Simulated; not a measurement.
# As2S: a trial structure relaxed

Aim: relax As2S from this start, MoSi2 (C11b) type (I4/mmm, No. 139), and see where it ends.

Method: DFT PBE, scalar-relativistic, plane waves, PAW.

**1. The structure to begin with**

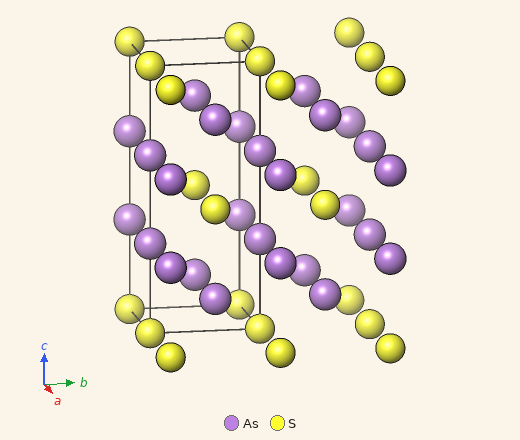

Start, viewed slightly off an axis; arsenic purple, sulfur yellow. 2×2×1 cells are drawn. Atoms on the faces are drawn again on the opposite ones. The cell drawn here is the conventional one.

As a file:

```xyz
3
Lattice="-1.8296 1.8296 4.4883 1.8296 -1.8296 4.4883 1.8296 1.8296 -4.4883" Properties=species:S:1:pos:R:3 pbc="T T T"
As    0.0000    0.0000    5.9694
As    0.0000    0.0000    3.0071
S     0.0000    0.0000    0.0000
```

This is candidate A: MoSi2 (C11b) type (I4/mmm, No. 139).

**2. Probe: one point at the start (candidate A)**

The input, input.yaml:

```yaml
crystal:
  lattice:
    - [-1.8296098146, 1.8296098146, 4.4882615765]
    - [1.8296098146, -1.8296098146, 4.4882615765]
    - [1.8296098146, 1.8296098146, -4.4882615765]
  atoms:
    - { symbol: As, position: [0.665, 0.665, 0.0] }
    - { symbol: As, position: [0.335, 0.335, 0.0] }
    - { symbol: S, position: [0.0, 0.0, 0.0] }
basis:
  ecutwfc: 420
kpoints:
  mp_grid: { grid: [8, 8, 8] }
hamiltonian:
  xc: pbe
scf:
  occupations: { method: gaussian, width: 0.1 }
  lower_state_search: "off"
output:
  forces: true
  stress: true
  eigenvalues: true
```

Launch:

```
$ dft run input.yaml --threads 1 --pin off --max-ram 2560MiB --backend cpu --events-out ev --progress --plain --runs-dir out
```

Log (excerpt; [...] marks lines left out):

```text
[...]
SCF converged after 7 iterations
Free energy (F): -10612.625208 eV
[...]
E sigma→0 (E₀):  -10612.622351 eV
Entropy (-TS):   -0.005714 eV (-1.905 meV/atom)
Fermi energy:    9.906116 eV
[...]
--- Forces (eV/Å), atoms counted from 1 ---
  atom   1  As    -0.00000000    -0.00000000     0.26698736
  atom   2  As     0.00000000    -0.00000000    -0.26698736
  atom   3  S      0.00000000     0.00000000     0.00000000
[...]
--- Stress (GPa, compression-positive) ---
       -5.884878       0.000000       0.000000
        0.000000      -5.884878       0.000000
        0.000000       0.000000      -5.958225
  P = ⅓ Tr σ = -5.9093 GPa (-59.093 kbar)
--- Band table (eV; the first three rows and the last of 59) ---
  k-point 0: bands = ["-26.6161", "-26.6077", "-26.6077", "-26.6067", "-26.5985", "-26.5985", "-26.5967", "-26.5954", "-26.5828", "-26.5727", "-5.0606", "-0.3258", "1.2707", "6.1657", "6.4313", "7.3729", "7.3729", "8.4588", "8.4588", "13.5634", "13.5634", "14.8113"]
[...]
```

It took 3.8 s on 1 thread of Intel Xeon Platinum 8488C (Sapphire Rapids), shared host; peak memory 0.39 GiB.

From the probe: pressure -5.9 GPa, largest force 0.27 eV/Å, gap on this mesh none (metal). With stress or forces this large, a rough relaxation on a coarse mesh goes ahead of the careful one.

[end of part 1 of 4]
